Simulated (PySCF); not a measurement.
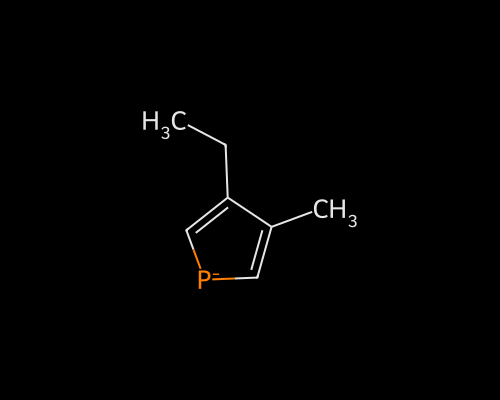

The drawing above gives the connectivity. The species has charge −1 and is a spin singlet. The computed structure is the end point of a GFN2-xTB optimisation. No frequency run is at hand to confirm it as a minimum.

What does the molecule look like in three dimensions?

Formula C7H10P(-). Its SMILES string is `CCc1c[p-]cc1C`. Independent rings (smallest set): 1 of 5 members, 1 of them aromatic. The point group is C1. Coordination: 3 C tetrahedral; 4 C trigonal planar; 1 P bent.

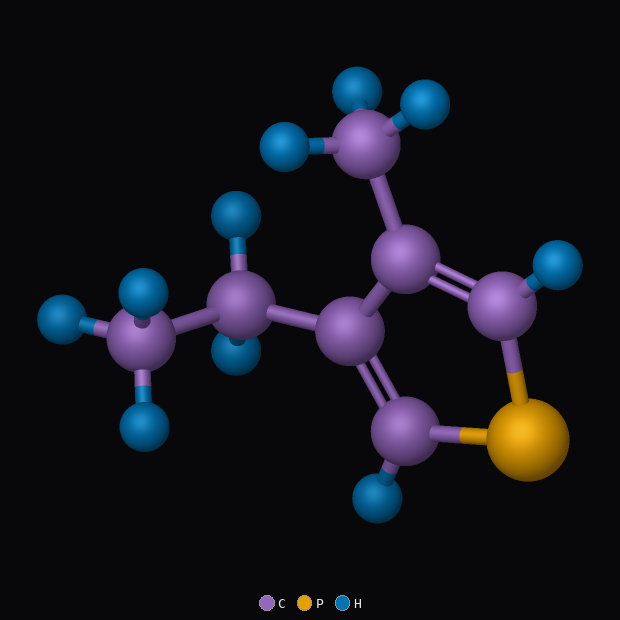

The TDDFT PBE0/def2-SVPD run behind this (18 atoms in its input) took 89 s of wall time on one thread of Arm Neoverse N1, with a peak memory of 1 GiB. The host was shared, so the time is rough.
